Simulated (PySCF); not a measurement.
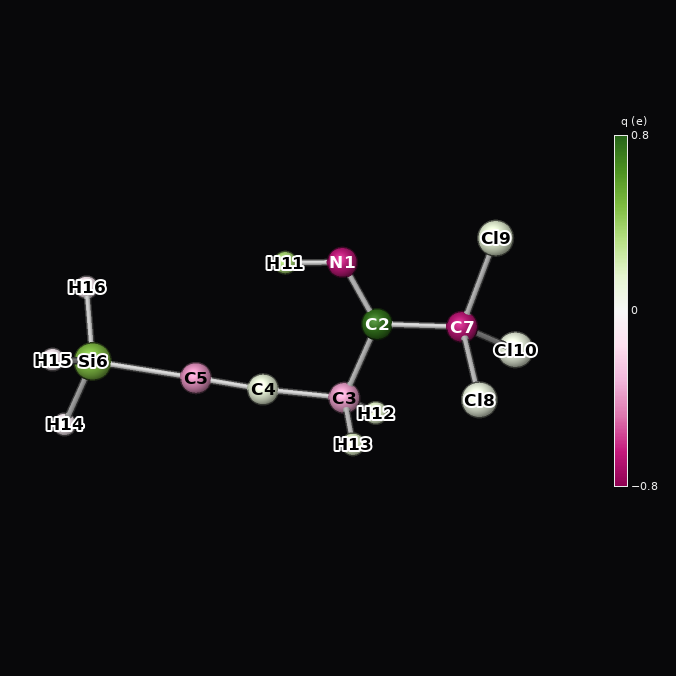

Atoms are coloured by their ESP-fitted charges. Computed geometry: GFN2-xTB optimisation. No frequency run is at hand to confirm it as a minimum. Method: PBE0/pcSseg-1, gas phase (PySCF 2.14.0).

Give the ESP-fitted charges atom by atom.

```csv
atom,value (e)
N1,−0.66
C2,0.76
C3,−0.38
C4,0.12
C5,−0.41
Si6,0.47
C7,−0.67
Cl8,0.09
Cl9,0.13
Cl10,0.09
H11,0.37
H12,0.17
H13,0.17
H14,−0.07
H15,−0.08
H16,−0.08
```

The geometry is semi-empirical. Around Si such bond lengths and angles can be off by a tenth of an ångström or more and by several degrees, and values that hang on the shape move with them.

The PBE0/pcSseg-1 NMR shielding run behind this (16 atoms in its input) took 59 s (wall time) on one thread of Arm Neoverse V2, with a peak memory of 1 GiB. The host was shared, so the time is rough.
